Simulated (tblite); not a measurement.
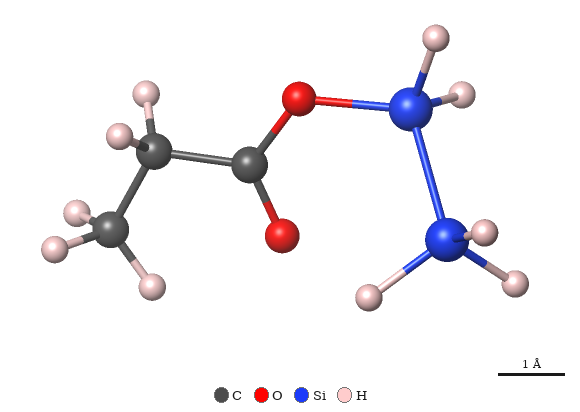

This is the input geometry for a relaxation of C₃H₁₀O₂Si₂. The picture is a ball-and-stick view, seen at a tilt.

Theory: GFN2-xTB geometry optimisation, gas phase (tblite).

```xyz
17

C    -2.7947   -0.8381   -0.0663
C    -2.0164    0.4481    0.0107
C    -0.5774    0.2597   -0.3259
O    -0.1975   -0.8909   -0.6595
O     0.2817    1.3497   -0.2918
Si    1.9592    1.2123   -0.6995
Si    2.9022   -0.5957    0.1951
H    -3.6522   -0.7749   -0.7814
H    -2.2040   -1.7370   -0.2624
H    -3.3069   -0.9855    0.9353
H    -2.4400    1.1741   -0.7214
H    -2.1625    0.8679    1.0159
H     2.6066    2.4577   -0.2088
H     2.1954    1.1668   -2.1677
H     1.8589   -1.4375    0.8471
H     3.9429   -0.2290    1.1854
H     3.5977   -1.4357   -0.8063
```

Q: Where does the relaxation end?

A: The energy falls by 82.7 kJ/mol in 241 geometry steps. H8 moves most after the best rigid fit: 1.39 Å. By element the largest moves are H 1.39 Å, O 0.72 Å, Si 0.32 Å, C 0.25 Å. Some distances before and after: O4–Si7 3.229 → 2.662 Å, Si6–Si7 2.227 → 2.305 Å, C3–O5 1.388 → 1.312 Å, C3–O4 1.257 → 1.208 Å. Among the angles between lasting bonds that change: O5–Si6–H14 112.9° → 98.8°, Si7–Si6–H14 107.7° → 119.9°, Si7–Si6–H13 111.3° → 119.9°. Among other motions, groups turn about Si6–Si7 by about 65°, C1–C2 by about 60°, O5–Si6 by about 45°.

The structure at the end:

```xyz
17

C    -2.7260   -0.8497    0.0064
C    -1.9353    0.4299   -0.2228
C    -0.4429    0.1949   -0.2011
O     0.0683   -0.8786    0.0117
O     0.2483    1.2858   -0.4352
Si    1.9358    1.3554   -0.4633
Si    2.7273   -0.7631   -0.0162
H    -2.5097   -1.5719   -0.7764
H    -2.4524   -1.2953    0.9591
H    -3.7924   -0.6394    0.0076
H    -2.1847    0.8822   -1.1857
H    -2.1580    1.1725    0.5478
H     2.1289    2.4283    0.5164
H     2.1145    1.9368   -1.7970
H     2.3836   -1.2489    1.3196
H     4.2035   -0.6752   -0.0342
H     2.3840   -1.7514   -1.0380
```

The end point in the same view:

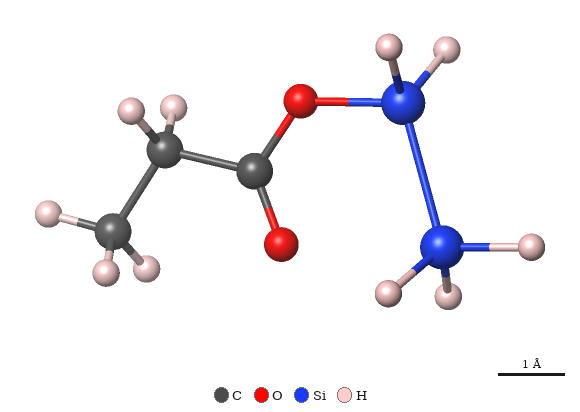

The GFN2-xTB geometry optimisation behind this (17 atoms in its input) took 1.7 s of wall time on one thread of Arm Neoverse V1, with a peak memory of 0.18 GiB. The host was shared with other jobs.
